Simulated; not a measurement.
# CHAlO2: what the fields show

The calculation's input:

```
crystal:
  periodic: [false, false, false]
  atoms:
    - {symbol: C, position_ang: [-0.207935, 0.063020, 0.331188]}
    - {symbol: Al, position_ang: [1.688487, 2.027478, 1.159890]}
    - {symbol: O, position_ang: [-0.532758, -0.302399, 1.431297]}
    - {symbol: O, position_ang: [0.688491, 1.007218, 0.078712]}
    - {symbol: H, position_ang: [-0.634766, -0.362077, -0.596904]}
basis:
  gaussian:
    orbitals: def2-TZVPD
total_charge: 0
hamiltonian:
  xc: {name: PBE0}
output: {forces: true, orbitals: {seedname: orbitals}}
```

Command:

```sh
dft run input.yaml --threads 1 --pin off --max-ram 2610MiB --events-out events.jsonl --progress --plain --runs-dir runs
```

Geometry: PBE0-D3(BJ)/pcseg-1.

Computed with isolated molecule in a Gaussian basis; Kohn-Sham density functional theory, functional PBE0.

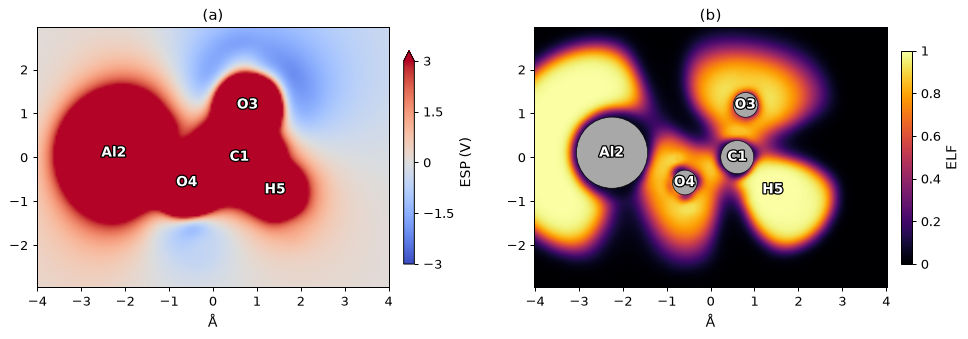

Figure 1. (a) electrostatic potential; (b) ELF on the molecular plane. Grey discs cover the atomic cores in the ELF map.

**What do the fields say about this system?**

- The section cuts through C, Al, O and H sites.
- C–O (1.20 Å): the ELF peaks at about 0.85 between the atoms: a multiple bond.
- Al–O (1.79 Å): the ELF peaks at about 0.85 in the valence shell of O, 0.6 Å from its nucleus, and is about 0.50 at the midpoint.
- C–H (1.11 Å): the ELF climbs to about 1 towards the hydrogen, as it does in any bond to H: an ordinary covalent bond to hydrogen.
- C–O (1.33 Å): the ELF peaks at about 0.85 between the atoms (a polar covalent bond).
- The ELF also peaks beside O4 and O3, away from the bonds: lone-pair regions.
- In this plane, outside the dense part of the molecule, the potential is most negative (−2.0 V) near O3.

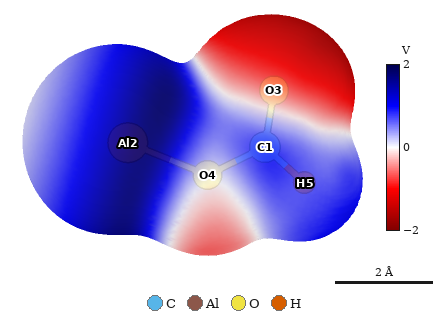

Figure 2. The molecular electrostatic potential painted on the density surface at 0.002 e/bohr³, seen across its widest extent; the colour scale runs from red (negative) to blue (positive).

**Where is the surface potential most negative and most positive?**

The most negative region (about −1.7 V) lies over O3, the most positive (about +1.8 V) over Al2. O3 is a likely acceptor of a hydrogen bond.

**What dipole moment does the calculation give?**

Its dipole moment is 2.26 D.

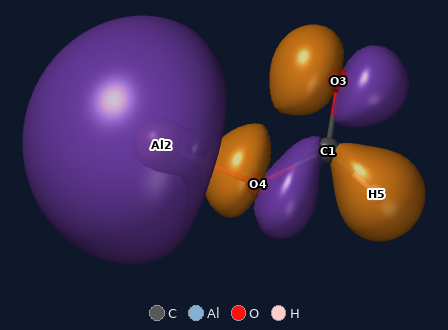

Figure 3. One frontier orbital at ±0.06 Å⁻³ᐟ² (orange and purple are the two phases), seen across its widest extent.

**Which orbital is it: HOMO or LUMO?**

The HOMO, at −7.12 eV. It lies mainly on Al2 (about 80 %), O4 (about 10 %) and O3 (about 10 %); it is symmetric in the molecular plane (an in-plane orbital: σ, lone-pair or in-plane π type).

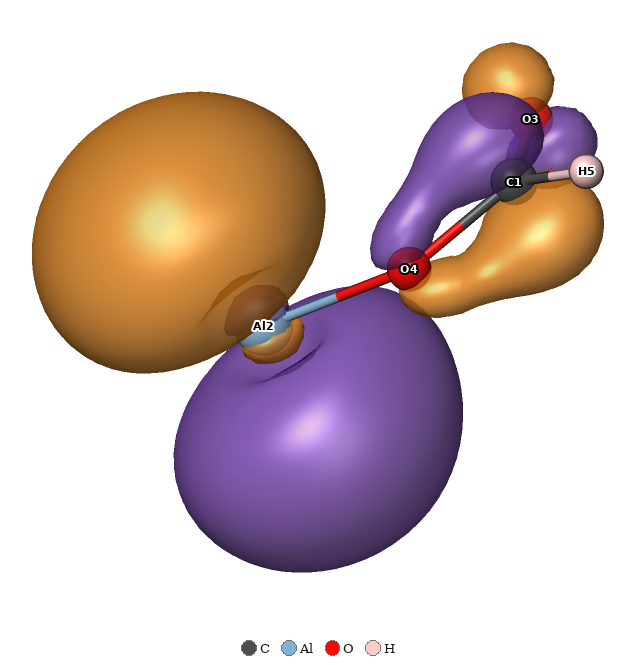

Figure 4. The LUMO at ±0.1 Å⁻³ᐟ² (orange and purple are the two phases), seen at an oblique angle.

**Where does this orbital lie, and at what energy?**

Its weight (Hirshfeld) is mainly on Al2 (about 85 %); it changes sign across the molecular plane (π type). Its energy is −1.75 eV.

The run behind this (5 atoms in its input) needed 2.5 s of wall time on one thread of AMD EPYC 9R45 (Zen 5). The host was shared, so the time is rough. The program was a development build.
